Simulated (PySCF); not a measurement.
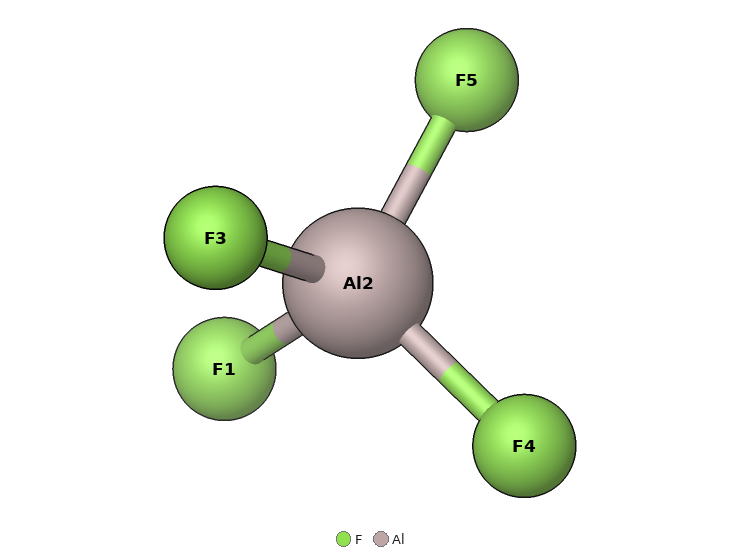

The species has charge −1 and is a spin singlet. Computed geometry: PBE0-D3(BJ)/def2-SVP optimisation. No frequency run is at hand to confirm it as a minimum. Method: B3LYP/pcJ-1 indirect spin-spin coupling, non-relativistic, gas phase (PySCF 2.14.0). Isotopes: 27Al, 19F.

Give the spin–spin coupling constants of these pairs, with the number of bonds between them: F1/Al2, Al2/F5, Al2/F4, Al2/F3, F1/F3, F1/F4, F1/F5, F3/F4, F3/F5, F4/F5.

| pair | bonds apart | J (Hz) |
| --- | --- | --- |
| F1, Al2 | 1 | −102.5 |
| Al2, F5 | 1 | −102.2 |
| Al2, F4 | 1 | −102.7 |
| Al2, F3 | 1 | −102.2 |
| F1, F3 | 2 | −81.2 |
| F1, F4 | 2 | −81.3 |
| F1, F5 | 2 | −81.2 |
| F3, F4 | 2 | −81.1 |
| F3, F5 | 2 | −81.0 |
| F4, F5 | 2 | −81.2 |

Density functionals are unreliable for couplings to fluorine, so those rows may be far off.

Timing: the B3LYP/pcJ-1 indirect spin-spin coupling run behind this (5 atoms in its input) needed 9.6 s (wall time) on one thread of Arm Neoverse V1, with a peak memory of 0.54 GiB. The host was shared, so the time is rough.
